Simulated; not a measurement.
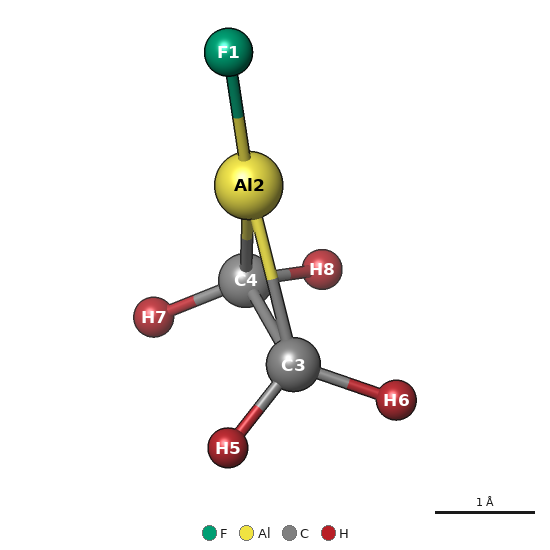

Computed geometry: PBE-D4/def2-SVP optimisation. No frequency run is at hand to confirm it as a minimum.

Which atoms are bonded, and how long are the bonds?

```
  bond  length (Å)
F1–Al2       1.673
Al2–C3       1.905
Al2–C4       1.905
 C3–C4       1.636
 C3–H5       1.108
 C3–H6       1.108
 C4–H7       1.108
 C4–H8       1.108
```

Timing: the run behind this (8 atoms in its input) took 12 s of wall time on 2 threads of Arm Neoverse V1. The host was shared with other jobs. The program was a development build.
